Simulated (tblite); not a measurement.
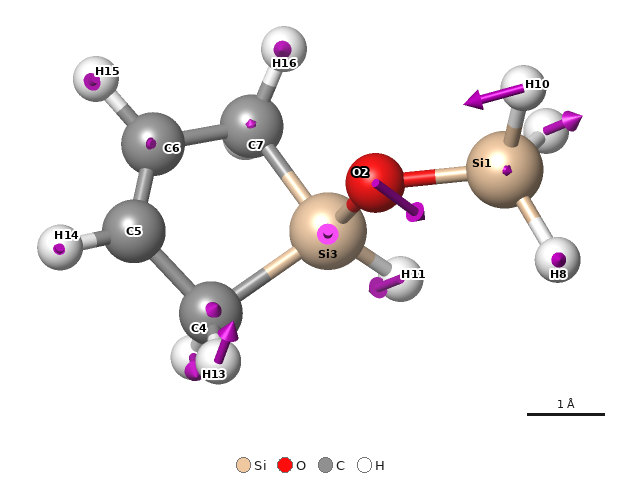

This is a relaxation of C$_{4}$H$_{10}$OSi$_{2}$. The starting structure is drawn; purple arrows show the displacements, at their true length. The two geometries are superimposed by the best rigid fit.

Style: ball-and-stick. Shown at a tilt.

All numbers below come from GFN2-xTB geometry optimisation, gas phase in tblite 0.8.0. 

What happened in the run?

After 61 geometry steps the energy has fallen by 0.800 eV. The atom that moves furthest after the best rigid fit is the O atom (1.18 Å). Largest moves by element: O 1.18 Å, H 0.82 Å, Si 0.40 Å, C 0.26 Å. Among the contacts that change: Si–Si 2.869 → 3.217 Å, O–Si 1.703 → 1.620 Å, O–Si 1.680 → 1.622 Å, C–H 1.137 → 1.081 Å. Among the angles between lasting bonds that change: Si–O–Si 116.0° → 165.8°, O–Si–H 116.4° → 104.7°, O–Si–H 113.9° → 105.1°. Among other motions, torsion angles change about C–Si by about 35°, C–Si by about 30°, C–C by about 25°. The run took 0.46 s on 1 thread of Arm Neoverse V1, on a shared host.
